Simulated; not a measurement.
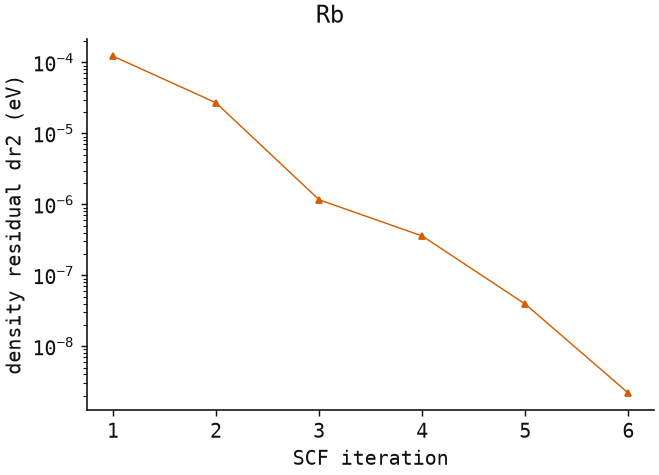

The plot shows the SCF iterations of a calculation: density residual dr2. The starting density is a sum of atomic densities corrected by a trained network, so the first residual is already small.

Rb (1 atom in the cell), run with an electronic-structure code.

```
crystal:
  lattice:
    - [-2.7949995786, 2.7949995786, 2.7949995786]
    - [2.7949995786, -2.7949995786, 2.7949995786]
    - [2.7949995786, 2.7949995786, -2.7949995786]
  atoms:
    - { symbol: Rb, position: [0.0, 0.0, 0.0] }
basis:
  ecutwfc: 420
  ecutrho_ratio: 4
kpoints:
  mp_grid: { grid: [8, 7, 9] }
hamiltonian:
  xc: pbesol
scf:
  occupations: { method: gaussian, width: 0.05 }
  max_iter: 100
output:
  forces: true
  stress: true
```

Command:
```bash
dft run input.yaml --threads 4 --pin off --max-ram 9216MiB --backend cpu --events-out ev --progress --plain --runs-dir out
```

### Was self-consistency reached?

Converged, in 6 iterations. The residual falls at every step. The program put off closing at iteration 5, as it still lacked some of its checks.

### Is anything amiss with this input?

The input holds an odd setting (a mesh that breaks the symmetry). The SCF closed, but its energy differs from that of a run with usual settings by more than 1 meV per atom.

Of two timed runs behind this, the shorter needed 2.5 s of wall time and the longer 3.1 s, on 4 threads of Arm Neoverse V1. Of these: PBEsol single point, 2.5 s. The hosts were shared with other jobs. The program was a development build.
